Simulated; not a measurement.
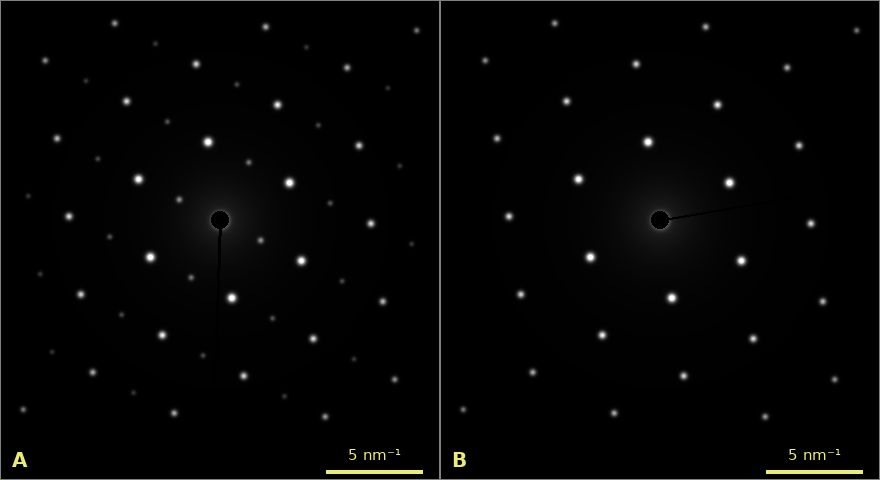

Two kinematic electron diffraction simulations (100 kV, B = 0.5 Å²) along [110] of CmPd3, space group Pm-3m (No. 221), a = 4.18 Å. In one, Cm and Pd are ordered as in the structure; in the other they share their sites at random (average scattering factor, positions unchanged, diffuse scattering left out). Structure: coordinates from a relaxation at fixed volume with the program, DFT PBE+U, scalar-relativistic, plane waves, PAW.

### Which pattern belongs to the ordered crystal, and which reflections tell?

A is ordered. It has superlattice reflections such as 0 0 1, 1 -1 0, 1 -1 -2, 1 -1 2 (d = 4.18 Å for the first), whose structure factor is proportional to f(Cm) − f(Pd); they vanish when the two elements are mixed, because the mixed crystal has a smaller primitive cell, and only the fundamental reflections remain.

A run of the PBE+U fixed-volume relaxation behind this (8 atoms in its input) took 81 s of wall time on 2 threads (processor not recorded). The program was a development build.
